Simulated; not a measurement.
# TaAl2N3: one candidate of a structure search, part 3 of 4

Where does this trial cell of TaAl2N3 go when cell and atoms are let free?

DFT PBE, scalar-relativistic, plane waves, PAW. The steps go on from the part before.

### 5 Spin check on a coarse mesh

File input.yaml:

```yaml
crystal:
  lattice:
    - [2.8867634122, 0.0, 0.0]
    - [-1.4433817061, 2.5000104497, 0.0]
    - [0.0, 0.0, 15.6402299786]
  atoms:
    - { symbol: Ta, position: [0.0, 0.0, 0.0], spin: 1.0 }
    - { symbol: Ta, position: [0.0, 0.0, 0.5], spin: 1.0 }
    - { symbol: Al, position: [0.0, 0.0, 0.6717838071] }
    - { symbol: Al, position: [0.0, 0.0, 0.3282161929] }
    - { symbol: Al, position: [0.0, 0.0, 0.8282161929] }
    - { symbol: Al, position: [0.0, 0.0, 0.1717838071] }
    - { symbol: "N", position: [0.3333333333, 0.6666666667, 0.75] }
    - { symbol: "N", position: [0.3333333333, 0.6666666667, 0.0971658577] }
    - { symbol: "N", position: [0.3333333333, 0.6666666667, 0.4028341423] }
    - { symbol: "N", position: [0.6666666667, 0.3333333333, 0.9028341423] }
    - { symbol: "N", position: [0.6666666667, 0.3333333333, 0.25] }
    - { symbol: "N", position: [0.6666666667, 0.3333333333, 0.5971658577] }
basis:
  ecutwfc: 420
kpoints:
  mp_grid: { grid: [6, 6, 1] }
hamiltonian:
  xc: pbe
scf:
  occupations: { method: gaussian, width: 0.1 }
  lower_state_search: "off"
output:
  forces: true
  stress: true
  eigenvalues: true
  populations: true
magnetization:
  spin_polarized: true
```

On the command line:

```
$ dft run input.yaml --threads 1 --pin off --max-ram 2560MiB --backend cpu --events-out ev --progress --plain --runs-dir out
```

Standard output (excerpt; [...] marks lines left out):

```text
[...]
SCF converged after 15 iterations
Magnetization: -0.0000 μB (34.0000 up, 34.0000 down)
Absolute magnetization: 0.0000 μB (∫|ρ↑−ρ↓|, with the PAW one-centre terms)
Spin contamination: 0.0000 ħ² per cell (⟨S²⟩ above its minimum at these occupations)
[...]
Free energy (F): -24330.070933 eV
[...]
E sigma→0 (E₀):  -24330.065766 eV
Entropy (-TS):   -0.010334 eV (-0.861 meV/atom)
Fermi energy:    14.909416 eV
[...]
  site symbol       q [e]    m [muB]
     0     Ta     12.1820     0.0000
     1     Ta     12.1820     0.0000
     2     Al      1.9946     0.0000
     3     Al      1.9946     0.0000
     4     Al      1.9946     0.0000
     5     Al      1.9946     0.0000
     6      N      5.9645    -0.0000
     7      N      5.8177    -0.0000
     8      N      5.8177    -0.0000
     9      N      5.8177    -0.0000
    10      N      5.9645    -0.0000
    11      N      5.8177    -0.0000
  spilling = 0.006736 (of n_electrons = 68.000000)
```

Wall time 10 s (1 thread of Arm Neoverse V1, shared host); peak memory 0.41 GiB.

Per atom:

| atom | Löwdin electrons |
| --- | --- |
| Ta1 | 12.18 |
| Ta2 | 12.18 |
| Al3 | 1.99 |
| Al4 | 1.99 |
| Al5 | 1.99 |
| Al6 | 1.99 |
| N7 | 5.96 |
| N8 | 5.82 |
| N9 | 5.82 |
| N10 | 5.82 |
| N11 | 5.96 |
| N12 | 5.82 |

The Löwdin counts miss 0.46 of the 68 electrons, which the atomic orbitals do not span, so they are no charges.

The same cell is solved with trial moments on Ta. The largest site moment that stays is 0.00 μB and the cell's total 0.00 μB. The workflow keeps spin only above 0.25 μB on a site, so the next run goes without spin.

### 6 Full relaxation

The end of the coarse run is made exact in the group found at a tolerance of 0.06 Å and reduced to its primitive cell.

Changes to input.yaml since step 5:

```diff
@@ -6,4 +6,4 @@
   atoms:
-    - { symbol: Ta, position: [0.0, 0.0, 0.0], spin: 1.0 }
-    - { symbol: Ta, position: [0.0, 0.0, 0.5], spin: 1.0 }
+    - { symbol: Ta, position: [0.0, 0.0, 0.0] }
+    - { symbol: Ta, position: [0.0, 0.0, 0.5] }
     - { symbol: Al, position: [0.0, 0.0, 0.6717838071] }
@@ -21,3 +21,3 @@
 kpoints:
-  mp_grid: { grid: [6, 6, 1] }
+  mp_grid: { grid: [12, 12, 4] }
 hamiltonian:
@@ -26,3 +26,2 @@
   occupations: { method: gaussian, width: 0.1 }
-  lower_state_search: "off"
 output:
@@ -31,4 +30,10 @@
   eigenvalues: true
-  populations: true
-magnetization:
-  spin_polarized: true
+  write_density: true
+  write_potential: true
+  elf: true
+  volumetric_format: npy
+relax:
+  adjacent_minimum: "off"
+  f_tol: 0.01
+  max_steps: 80
+  cell: { stress_tol: 0.05 }
```

On the command line:

```
$ dft run input.yaml --threads 1 --pin off --max-ram 2560MiB --backend cpu --events-out ev --progress --plain --runs-dir out
```

Standard output:

```text
Warning: RAYON_NUM_THREADS=1 ignored (pool sized by the plan → 1); use --threads N
[... 10 set-up lines as earlier in the session ...]
Crystal: 12 atoms, lattice volume = 112.875 Å³
Basis set: ecut = 420 eV, 2213 PW (Γ), exchange–correlation on 40×40×216 points (8 copies of the dense FFT grid, shifted against one another)
Bands: 46, of which v1, the nominal top of the filled ones, is band 34 counted from 1 (33 counted from 0)
[... 1 set-up line as earlier in the session ...]
Space group: P63/mmc (ITA 194), of the structure as read, at distance tolerance 4.8e-5 Å
k-points: 57 of 576
[... 10 set-up lines as earlier in the session ...]
SCF iter   1: F=—  HF=-24330.056426 eV  |F-HF|=—  |Δ(HF+E_count)|=         —  Δρ=7.11e-3  dr2=7.58e-2  ethr=1.77e-3  ⟨swp⟩=7.2  Hψ=12300  notcnv=0  defer=87
preconditioner: auto → Kerker (q_TF=auto, 2.507 Å⁻¹)  [metal: Δε(μ)=0.044 eV  Ē_g=11.671 eV  σ=0.100 eV  W_gap=0.25  n_scr=12 (ndim 8)  ℏωp=25.2 eV  f_vac=0.000  D(μ)=1.68/eV (n_scr^D=8)]
SCF iter   2: F=—  HF=-24330.041724 eV  |F-HF|=—  |Δ(HF+E_count)|=   1.47e-2  Δρ=4.25e-3  dr2=2.61e-2  ethr=1.11e-4  ⟨swp⟩=1.0  Hψ=3083  notcnv=0  defer=107
SCF iter   3: F=—  HF=-24330.035096 eV  |F-HF|=—  |Δ(HF+E_count)|=   6.63e-3  Δρ=1.15e-3  dr2=2.11e-3  ethr=3.84e-5  ⟨swp⟩=2.8  Hψ=4013  notcnv=0  defer=107
SCF iter   4: F=—  HF=-24330.034737 eV  |F-HF|=—  |Δ(HF+E_count)|=   3.59e-4  Δρ=3.79e-4  dr2=1.25e-4  ethr=3.10e-6  ⟨swp⟩=2.3  Hψ=3447  notcnv=0  defer=107
SCF iter   5: F=—  HF=-24330.034732 eV  |F-HF|=—  |Δ(HF+E_count)|=   4.79e-6  Δρ=8.08e-5  dr2=1.05e-5  ethr=1.84e-7  ⟨swp⟩=2.3  Hψ=3821  notcnv=0  defer=107
SCF iter   6: F=—  HF=-24330.034679 eV  |F-HF|=—  |Δ(HF+E_count)|=   5.26e-5  Δρ=3.12e-5  dr2=1.94e-6  ethr=1.54e-8  ⟨swp⟩=2.0  Hψ=3573  notcnv=0  defer=107
SCF iter   7: F=—  HF=-24330.034679 eV  |F-HF|=—  |Δ(HF+E_count)|=   2.23e-7  Δρ=1.00e-5  dr2=2.42e-7  ethr=2.85e-9  ⟨swp⟩=2.0  Hψ=3606  notcnv=0  defer=107
SCF iter   8: F=-24330.034679 eV  HF=-24330.034679 eV  |F-HF|=8.13e-8  |Δ(HF+E_count)|=   5.16e-8  Δρ=3.18e-6  dr2=8.84e-8  ethr=1.47e-10  ⟨swp⟩=15.1  Hψ=17434  notcnv=0
SCF 1 converged in 8 iterations: F = -24330.034679 eV  dr2 = 8.84e-8
relax step   1: F+E_penalty+E_count = -24330.03467911 eV  Δ(F+E_penalty+E_count) = +0.000e0 eV  max|allowed force component| = 4.086e-2 eV/Å  Δτ_max = 0.0000 Å  P = +0.079 GPa  Ω = 112.875 Å³  (8 SCF iters, dr2 threshold 1.00e-7 eV, accepted)
Crystal: 12 atoms, lattice volume = 112.865 Å³
Basis set: ecut = 420 eV, 2225 PW (Γ), exchange–correlation on 40×40×216 points (8 copies of the dense FFT grid, shifted against one another)
[... 2 set-up lines as earlier in the session ...]
iter 1 solved again at ethr=5.03e-7 eV; its pass at ethr=3.10e-3 eV (dr2=3.42e-4 eV) is discarded
SCF iter   1: F=—  HF=-24330.035198 eV  |F-HF|=—  |Δ(HF+E_count)|=         —  Δρ=6.92e-4  dr2=4.52e-4  ethr=5.03e-7  ⟨swp⟩=3.0  Hψ=11639  notcnv=0
preconditioner: auto → Kerker (q_TF=auto, 2.507 Å⁻¹)  [metal: Δε(μ)=0.047 eV  Ē_g=11.615 eV  σ=0.100 eV  W_gap=0.26  n_scr=12 (ndim 8)  ℏωp=25.2 eV  f_vac=0.000  D(μ)=1.73/eV (n_scr^D=8)]
SCF iter   2: F=—  HF=-24330.035064 eV  |F-HF|=—  |Δ(HF+E_count)|=   1.33e-4  Δρ=3.81e-4  dr2=1.53e-4  ethr=5.03e-7  ⟨swp⟩=1.0  Hψ=2622  notcnv=0
SCF iter   3: F=—  HF=-24330.035017 eV  |F-HF|=—  |Δ(HF+E_count)|=   4.69e-5  Δρ=7.89e-5  dr2=9.13e-6  ethr=2.25e-7  ⟨swp⟩=2.8  Hψ=4455  notcnv=0
SCF iter   4: F=—  HF=-24330.035016 eV  |F-HF|=—  |Δ(HF+E_count)|=   1.61e-6  Δρ=2.62e-5  dr2=1.55e-6  ethr=1.34e-8  ⟨swp⟩=2.4  Hψ=3746  notcnv=0
SCF iter   5: F=-24330.035015 eV  HF=-24330.035015 eV  |F-HF|=4.61e-7  |Δ(HF+E_count)|=   1.70e-7  Δρ=1.00e-5  dr2=4.97e-7  ethr=1.76e-9  ⟨swp⟩=12.0  Hψ=18245  notcnv=0
SCF 2 converged in 5 iterations: F = -24330.035015 eV  dr2 = 4.97e-7
relax step   2: F+E_penalty+E_count = -24330.03501503 eV  Δ(F+E_penalty+E_count) = -3.359e-4 eV  max|allowed force component| = 7.776e-3 eV/Å  Δτ_max = 0.0021 Å  P = -0.077 GPa  Ω = 112.865 Å³  energy of the carried Pulay correction = +2.972e-5 eV  (5 SCF iters, dr2 threshold 1.20e-6 eV, accepted)
Crystal: 12 atoms, lattice volume = 112.878 Å³
iter 1 solved again at ethr=9.43e-8 eV; its pass at ethr=3.10e-3 eV (dr2=6.41e-5 eV) is discarded
SCF iter   1: F=—  HF=-24330.035712 eV  |F-HF|=—  |Δ(HF+E_count)|=         —  Δρ=3.07e-4  dr2=8.88e-5  ethr=9.43e-8  ⟨swp⟩=3.0  Hψ=11015  notcnv=0
preconditioner: auto → Kerker (q_TF=auto, 2.507 Å⁻¹)  [metal: Δε(μ)=0.046 eV  Ē_g=11.618 eV  σ=0.100 eV  W_gap=0.26  n_scr=12 (ndim 8)  ℏωp=25.2 eV  f_vac=0.000  D(μ)=1.73/eV (n_scr^D=8)]
SCF iter   2: F=—  HF=-24330.035648 eV  |F-HF|=—  |Δ(HF+E_count)|=   6.43e-5  Δρ=1.69e-4  dr2=3.03e-5  ethr=9.43e-8  ⟨swp⟩=1.0  Hψ=2643  notcnv=0
SCF iter   3: F=—  HF=-24330.035638 eV  |F-HF|=—  |Δ(HF+E_count)|=   9.36e-6  Δρ=3.24e-5  dr2=1.38e-6  ethr=4.45e-8  ⟨swp⟩=2.6  Hψ=4449  notcnv=0
SCF iter   4: F=-24330.035638 eV  HF=-24330.035638 eV  |F-HF|=9.00e-8  |Δ(HF+E_count)|=   2.89e-7  Δρ=1.09e-5  dr2=1.52e-7  ethr=1.76e-9  ⟨swp⟩=12.4  Hψ=18896  notcnv=0
SCF 3 converged in 4 iterations: F = -24330.035638 eV  dr2 = 1.52e-7
relax step   3: F+E_penalty+E_count = -24330.03563801 eV  Δ(F+E_penalty+E_count) = -6.230e-4 eV  max|allowed force component| = 6.296e-3 eV/Å  Δτ_max = 0.0007 Å  P = -0.033 GPa  Ω = 112.878 Å³  energy of the carried Pulay correction = -9.185e-6 eV  (4 SCF iters, dr2 threshold 1.20e-6 eV, accepted)
Crystal: 12 atoms, lattice volume = 112.864 Å³
iter 1 solved again at ethr=1.04e-9 eV; its pass at ethr=3.10e-3 eV (dr2=7.08e-7 eV) is discarded
SCF iter   1: F=—  HF=-24330.035731 eV  |F-HF|=—  |Δ(HF+E_count)|=         —  Δρ=2.70e-5  dr2=7.48e-7  ethr=1.04e-9  ⟨swp⟩=2.0  Hψ=10720  notcnv=0
preconditioner: auto → Kerker (q_TF=auto, 2.507 Å⁻¹)  [metal: Δε(μ)=0.046 eV  Ē_g=11.619 eV  σ=0.100 eV  W_gap=0.26  n_scr=12 (ndim 8)  ℏωp=25.2 eV  f_vac=0.000  D(μ)=1.73/eV (n_scr^D=8)]
SCF iter   2: F=—  HF=-24330.035686 eV  |F-HF|=—  |Δ(HF+E_count)|=   4.56e-5  Δρ=1.34e-5  dr2=2.69e-7  ethr=1.04e-9  ⟨swp⟩=2.0  Hψ=4023  notcnv=0
SCF iter   3: F=—  HF=-24330.035685 eV  |F-HF|=—  |Δ(HF+E_count)|=   3.97e-8  Δρ=5.30e-6  dr2=1.00e-7  ethr=3.95e-10  ⟨swp⟩=1.0  Hψ=2622  notcnv=0
SCF iter   4: F=—  HF=-24330.035685 eV  |F-HF|=—  |Δ(HF+E_count)|=   1.84e-8  Δρ=2.38e-6  dr2=2.93e-8  ethr=1.48e-10  ⟨swp⟩=2.5  Hψ=3656  notcnv=0
SCF iter   5: F=-24330.035685 eV  HF=-24330.035685 eV  |F-HF|=6.74e-9  |Δ(HF+E_count)|=   6.05e-9  Δρ=1.51e-6  dr2=7.40e-9  ethr=1.10e-11  ⟨swp⟩=5.4  Hψ=14114  notcnv=0
SCF 4 converged in 5 iterations: F = -24330.035685 eV  dr2 = 7.40e-9
relax step   4: F+E_penalty+E_count = -24330.03568543 eV  Δ(F+E_penalty+E_count) = -4.742e-5 eV  max|allowed force component| = 4.850e-4 eV/Å  Δτ_max = 0.0002 Å  P = -0.002 GPa  Ω = 112.864 Å³  energy of the carried Pulay correction = +3.349e-5 eV  (5 SCF iters, dr2 threshold 7.47e-9 eV, accepted)
Initial wavefunctions: pseudopotential atomic-orbital guess (no wavefunctions were taken with the density)
iter 1 solved again at ethr=8.98e-8 eV; its pass at ethr=3.10e-3 eV (dr2=6.11e-5 eV) is discarded
SCF iter   1: F=—  HF=-24330.035619 eV  |F-HF|=—  |Δ(HF+E_count)|=         —  Δρ=1.12e-5  dr2=2.23e-8  ethr=8.98e-8  ⟨swp⟩=3.1  Hψ=19139  notcnv=0
SCF iter   2: F=—  HF=-24330.035573 eV  |F-HF|=—  |Δ(HF+E_count)|=   4.59e-5  Δρ=5.87e-6  dr2=7.78e-9  ethr=3.28e-11  ⟨swp⟩=3.0  Hψ=5632  notcnv=0
SCF iter   3: F=—  HF=-24330.035573 eV  |F-HF|=—  |Δ(HF+E_count)|=   1.87e-8  Δρ=2.49e-6  dr2=3.08e-9  ethr=1.14e-11  ⟨swp⟩=2.0  Hψ=4092  notcnv=0
SCF iter   4: F=—  HF=-24330.035573 eV  |F-HF|=—  |Δ(HF+E_count)|=   3.55e-9  Δρ=7.11e-7  dr2=9.76e-10  ethr=4.53e-12  ⟨swp⟩=2.4  Hψ=4097  notcnv=0
SCF iter   5: F=—  HF=-24330.035573 eV  |F-HF|=—  |Δ(HF+E_count)|=  3.27e-11  Δρ=2.74e-7  dr2=2.36e-10  ethr=1.43e-12  ⟨swp⟩=2.0  Hψ=4070  notcnv=0
SCF iter   6: F=-24330.035573 eV  HF=-24330.035573 eV  |F-HF|=7.28e-12  |Δ(HF+E_count)|=  5.09e-11  Δρ=9.48e-8  dr2=1.89e-11  ethr=1.00e-12  ⟨swp⟩=8.1  Hψ=12292  notcnv=0
SCF 5 converged in 6 iterations: F = -24330.035573 eV  dr2 = 1.89e-11
relax step   5: F+E_penalty+E_count = -24330.03557305 eV  Δ(F+E_penalty+E_count) = +1.124e-4 eV  max|allowed force component| = 4.818e-4 eV/Å  Δτ_max = 0.0000 Å  P = -0.003 GPa  Ω = 112.864 Å³  stress off target by 7.60e-3 GPa  SCF on the basis re-selected at this cell (its energy is not comparable with the rows above)  (6 SCF iters)
basis re-selected at this cell: Δ(F+E_penalty+E_count) = +1.124e-4 eV, ΔP = -0.001 GPa vs the last step (what re-selecting the basis moved, of the pressure what is left beyond the Pulay correction that the steps carried, after the strain that the cell walked since its last selection, with what the two solves' SCF thresholds leave and, on support functions, any second-order correction that the steps lacked; it is no measure of the basis error at this ecutwfc). This SCF's stress stands 7.60e-3 GPa from its target on what of the cell is left free (relax.cell.stress_tol is 5.00e-2 GPa) and its largest allowed force component is 4.82e-4 eV/Å (relax.f_tol is 1.00e-2 eV/Å): within both
SCF converged after 6 iterations
Free energy (F): -24330.035573 eV
Harris-Foulkes:  -24330.035573 eV  (|F-HF|=7.28e-12)
Internal energy: -24330.026944 eV  (E = F + TS)
E sigma→0 (E₀):  -24330.031258 eV
Entropy (-TS):   -0.008629 eV (-0.719 meV/atom)
Fermi energy:    15.084958 eV
--- Per-component energies (eV) ---
  E_band       = -49.703845
  E_kinetic    = 1642.377068
  E_local      = -3126.903978  (includes V_loc(G=0)·N_el)
  E_nonlocal   = 337.603368
  E_hartree    = 1227.145394
  E_xc         = -969.916054
  E_vxc        = -1000.739086  (∫ρ·V_xc dr)
  E_paw        = -19427.076787  (= ΣΔE_a)
  E_vpaw       = -356.332652  (= ΣTr[D̂ρ^β])
  E_aug_tail   = 0.000788  (compensation charges beyond the density's cutoff)
  E_ewald      = -4013.256743
  E_smearing   = -0.008629  (= −TS)
  E_closure    = 0.000000  (closes the sum)
  Σ components = -24330.035573   (vs F -24330.035573, Δ=0.00e0)
--- Forces (eV/Å), atoms counted from 1 ---
  atom   1  Ta    -0.00000000    -0.00000000     0.00000000
  atom   2  Ta    -0.00000000     0.00000000     0.00000000
  atom   3  Al     0.00000000     0.00000000    -0.00009454
  atom   4  Al     0.00000000    -0.00000000     0.00009454
  atom   5  Al     0.00000000     0.00000000     0.00009454
  atom   6  Al    -0.00000000    -0.00000000    -0.00009454
  atom   7  N      0.00000000     0.00000000     0.00000000
  atom   8  N      0.00000000    -0.00000000     0.00048185
  atom   9  N      0.00000000    -0.00000000    -0.00048185
  atom  10  N     -0.00000000     0.00000000    -0.00048185
  atom  11  N     -0.00000000    -0.00000000    -0.00000000
  atom  12  N     -0.00000000     0.00000000     0.00048185
  max |Σ_I F_I| component: 1.11e-16 eV/Å
--- Stress (GPa, compression-positive) ---
       -0.007603       0.000000      -0.000000
       -0.000000      -0.007603       0.000000
       -0.000000       0.000000       0.006566
  P = ⅓ Tr σ = -0.0029 GPa (-0.029 kbar)
--- Band table (eV; the first three rows and the last of 57) ---
  k-point 0: bands = ["-53.3834", "-53.3834", "-20.1166", "-20.1165", "-19.4283", "-19.4283", "-19.4283", "-19.4283", "-3.2066", "-2.8788", "-2.4244", "-1.4350", "-1.1802", "-0.3727", "5.6400", "7.0055", "7.2549", "9.8982", "10.2916", "11.4769", "11.4769", "11.5034", "11.5034", "12.7578", "12.9128", "12.9128", "13.1854", "13.1854", "13.3043", "13.3043", "13.4925", "13.5679", "13.5679", "14.5076", "15.9115", "15.9115", "15.9120", "15.9120", "18.5111", "19.2345", "19.2345", "19.2695", "19.2695", "19.3248", "19.5455", "19.8760"]
  k-point 1: bands = ["-53.3834", "-53.3834", "-20.1165", "-20.1165", "-19.4283", "-19.4283", "-19.4283", "-19.4283", "-3.1764", "-2.9626", "-2.2888", "-1.6854", "-0.9396", "-0.4469", "5.7495", "6.5272", "7.8147", "9.2869", "10.9048", "11.4808", "11.4808", "11.4994", "11.4994", "12.3509", "12.9384", "12.9384", "13.1085", "13.1085", "13.3803", "13.3803", "13.5442", "13.5442", "13.7948", "14.4241", "15.9116", "15.9116", "15.9120", "15.9120", "18.5873", "19.1012", "19.2397", "19.2397", "19.2645", "19.2645", "19.6796", "19.8554"]
  k-point 2: bands = ["-53.3834", "-53.3834", "-20.1165", "-20.1165", "-19.4283", "-19.4283", "-19.4283", "-19.4283", "-3.0892", "-3.0892", "-2.0104", "-2.0104", "-0.6513", "-0.6513", "6.0598", "6.0598", "8.5349", "8.5349", "11.4900", "11.4900", "11.4900", "11.4900", "11.6571", "11.6571", "13.0088", "13.0088", "13.0088", "13.0088", "13.4770", "13.4770", "13.4770", "13.4770", "14.1771", "14.1771", "15.9118", "15.9118", "15.9118", "15.9118", "18.8016", "18.8016", "19.2521", "19.2521", "19.2521", "19.2521", "19.7937", "19.7937"]
  k-point 56: bands = ["-53.2765", "-53.2765", "-20.2313", "-20.2313", "-20.2313", "-20.2313", "-19.8517", "-19.8517", "0.1069", "0.1069", "0.1359", "0.1359", "0.4156", "0.4156", "7.0407", "7.0407", "7.7090", "7.7090", "8.1130", "8.1130", "8.1851", "8.1851", "8.4726", "8.4726", "9.6655", "9.6655", "9.6845", "9.6845", "10.9398", "10.9398", "11.1661", "11.1661", "15.7366", "15.7366", "16.1425", "16.1425", "18.3398", "18.3398", "19.4671", "19.4671", "20.4278", "20.4278", "20.4592", "20.4592", "22.4650", "22.4650"]
--- Relaxed structure (4 steps of the walk, 4 accepted, 1 SCFs on fresh bases) ---
  F+E_penalty+E_count = -24330.03557305 eV   max|allowed force component| = 4.818e-4 eV/Å   (the final SCF, on the basis selected at the relaxed cell)
  cell:  # Å, volume = 112.8639 Å³
    - [2.884465274804679, 0.0, 0.0]
    - [-1.4422326374023395, 2.4980202043149142, 2.6152481306628015e-34]
    - [-2.5970102378138163e-35, 1.636116449822704e-33, 15.663676136327656]
  atoms:
    - { symbol: Ta, position: [1.034135494495031e-34, 3.677975839756094e-35, -2.310712340268164e-21] }
    - { symbol: Ta, position: [-9.650707825409781e-35, 5.443404242839016e-35, 0.5] }
    - { symbol: Al, position: [2.3813890912996965e-34, 8.601113681989614e-34, 0.6718837506893254] }
    - { symbol: Al, position: [-7.750843827477893e-34, -9.88773650302429e-34, 0.3281162493106745] }
    - { symbol: Al, position: [6.583281326171671e-34, 9.885061611504469e-34, 0.8281162493106745] }
    - { symbol: Al, position: [-5.9734907819302194e-34, -9.887736503024291e-34, 0.17188375068932535] }
    - { symbol: N, position: [0.3333333333333333, 0.6666666666666667, 0.75] }
    - { symbol: N, position: [0.3333333333333333, 0.6666666666666667, 0.09726909267189274] }
    - { symbol: N, position: [0.3333333333333333, 0.6666666666666667, 0.40273090732810723] }
    - { symbol: N, position: [0.6666666666666666, 0.3333333333333333, 0.9027309073281073] }
    - { symbol: N, position: [0.6666666666666666, 0.3333333333333333, 0.25] }
    - { symbol: N, position: [0.6666666666666666, 0.3333333333333333, 0.5972690926718925] }
```

Wall time 1.8 min (1 thread of Arm Neoverse V1, shared host); peak memory 0.52 GiB.

The steps of the relaxation:

```
step  energy from step 1 (eV/cell)  largest force component (eV/Å)  pressure (GPa)  volume (Å³)
   1                        0.0000                          0.0409            0.08       112.87
   2                       -0.0003                          0.0078           -0.08       112.87
   3                       -0.0010                          0.0063           -0.03       112.88
   4                       -0.0010                          0.0005            0.00       112.86
   5                       -0.0009                          0.0005            0.00       112.86
```

Step 1 is the start. Step 5 repeats the geometry before it on a plane-wave basis chosen anew for that cell, so its energy need not be comparable with the rows above.

|  | before | after | change |
| --- | --- | --- | --- |
| a (Å) | 2.887 | 2.884 | -0.1 % |
| b (Å) | 2.887 | 2.884 | -0.1 % |
| c (Å) | 15.640 | 15.664 | +0.1 % |
| volume (Å³/atom) | 9.41 | 9.41 | 0.0 % |
| shortest distance (Å) | 2.035 | 2.035 | 0.0 % |
| space group (0.01 Å) | P6_3/mmc | P6_3/mmc | same |

The run keeps the 24 symmetry operations of the start, so it could not have lowered the symmetry.

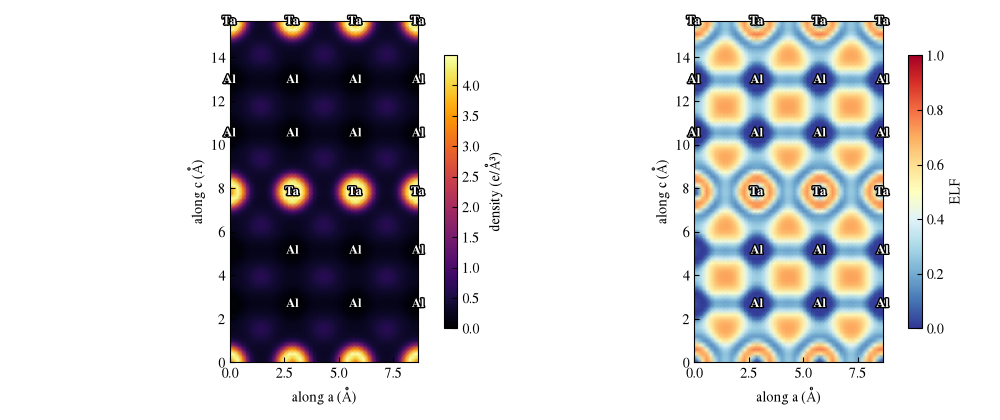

Density (left) and ELF (right) in a lattice plane of the grid's cell (edges 2.88 and 15.66 Å, at 0.000 of the third edge), which holds Ta and Al. Only atoms in the plane are labelled. Both are smooth fields of the valence electrons: close to the nuclei they are not physical.

The highest ELF values outside the cores: 0.86 on the N–Al line, 0.8 Å from N.

(Part 3 of 4 ends here.)
